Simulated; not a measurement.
BFH3Si2 (SMILES F[SiH2]B[Si]) (doublet)

```xyz
7

B    -2.3256    1.0976    1.3986
F    -0.8129    1.1132   -1.2009
Si   -3.5284    1.5954    2.7309
Si   -0.9367    0.3143    0.2178
H    -3.0835    2.0449    0.9509
H     0.4042    0.3659    0.8734
H    -1.2688   -1.1075   -0.0996
```

Geometry: PBE0-D3(BJ)/def2-SVP.

Theory: isolated molecule in a Gaussian basis; Kohn-Sham density functional theory, functional PBE0.

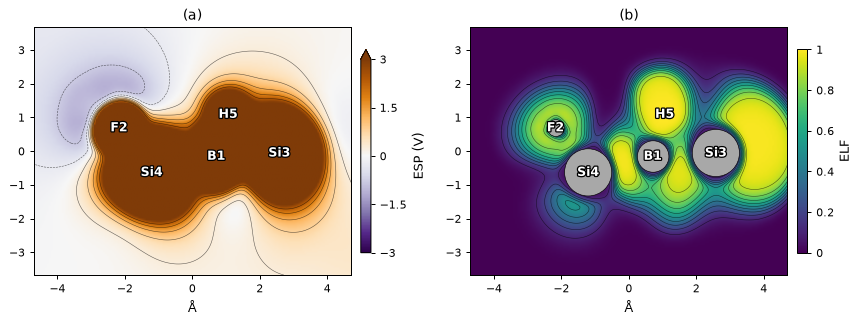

Figure 1. (a) molecular electrostatic potential; (b) electron localisation function on the plane of atoms Si3, B1 and H5. Grey discs cover the atomic cores in the ELF map.

> Describe what can be read from this map.

The plane passes through B, F, Si and H nuclei.
Si–F (1.63 Å): the ELF peaks at about 0.85 in the valence shell of F, 0.6 Å from its nucleus, and is about 0.55 at the midpoint.
Si–B (1.86 Å): the ELF peaks at about 0.90 between the atoms (a covalent bond).
B–H (1.29 Å): the ELF climbs to about 1 towards the hydrogen, as it does in any bond to H.
Si–B (1.98 Å): the ELF peaks at about 1 between the atoms: localised, covalent bonding.
The ELF also peaks beside Si3 and F2, away from the bonds: non-bonding electrons, paired or unpaired.
In this plane, outside the dense part of the molecule, the potential is most negative (−1.1 V) near F2.

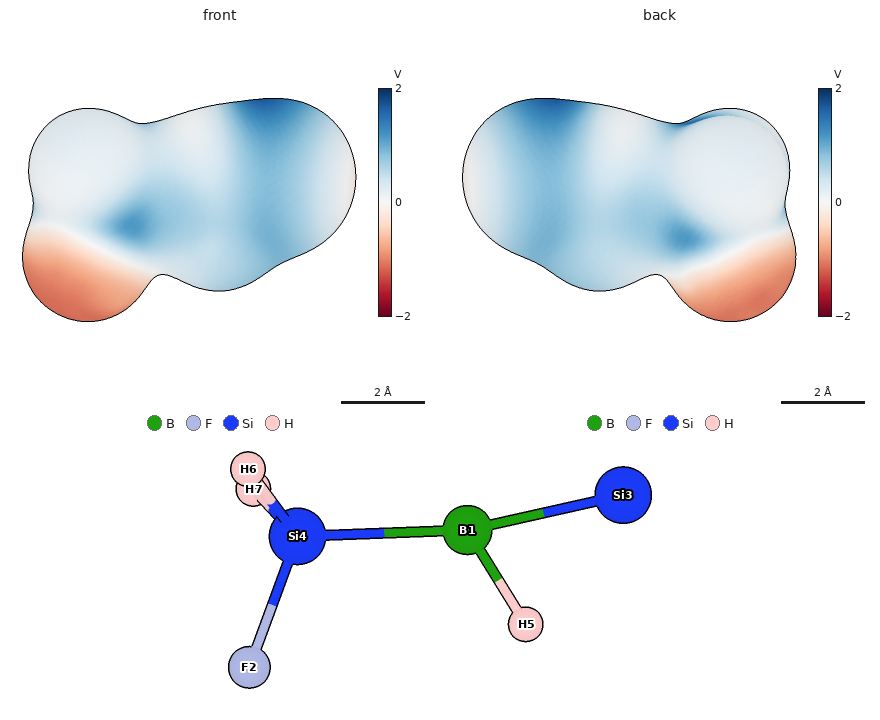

Figure 2. The electrostatic potential painted on the density surface at 0.002 e/bohr³, seen from the front and from behind; red is negative and blue positive. The bare structure is drawn below in the same view.

> Describe the electrostatic potential map.

The most negative region (about −1.1 V) lies over F2, the most positive (about +1.6 V) over Si3.

> How polar is the molecule by this calculation?

Its dipole moment is 1.97 D.

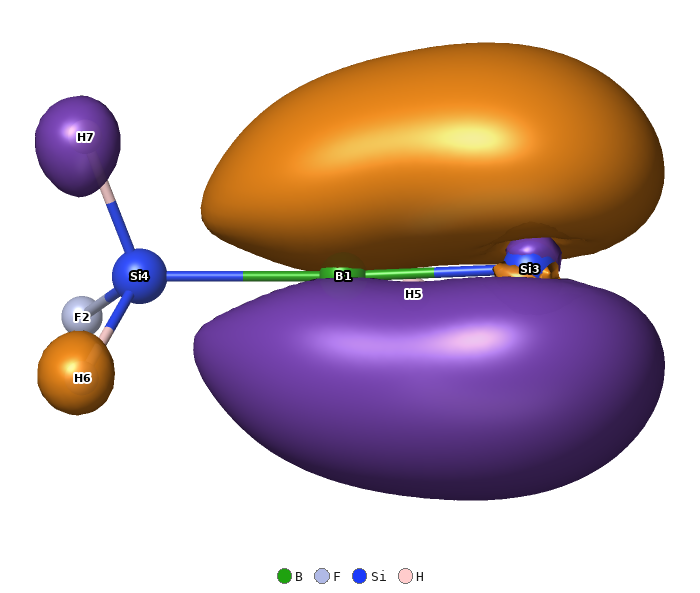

Figure 3. The LUMO (β) at ±0.08 Å⁻³ᐟ² (orange and purple are the two phases), seen from one side.

> Where does this orbital lie, and at what energy?

By Hirshfeld shares it lies mainly on Si3 (about 55 %) and B1 (about 35 %); π-bonding across Si3–B1. Its energy is −3.84 eV.

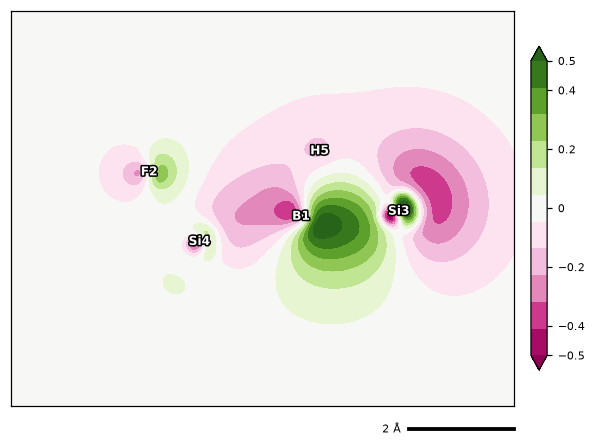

Figure 4. One frontier orbital on the plane of atoms Si3, B1 and H5 (values in Å⁻³ᐟ²; the overall sign is arbitrary).

> Which orbital is it: HOMO (β) or LUMO (β)?

The HOMO (β), at −7.02 eV. By Hirshfeld shares it lies mainly on Si3 (about 60 %), B1 (about 25 %) and Si4 (about 5 %).

The run behind this (7 atoms in its input) needed 13 s on one thread of Intel Xeon 6975P-C (Granite Rapids). Launch command: `dft run input.yaml --threads 1 --pin off --max-ram 2610MiB --events-out events.jsonl --progress --plain --runs-dir runs`. The host was shared with other jobs. The program was a development build.
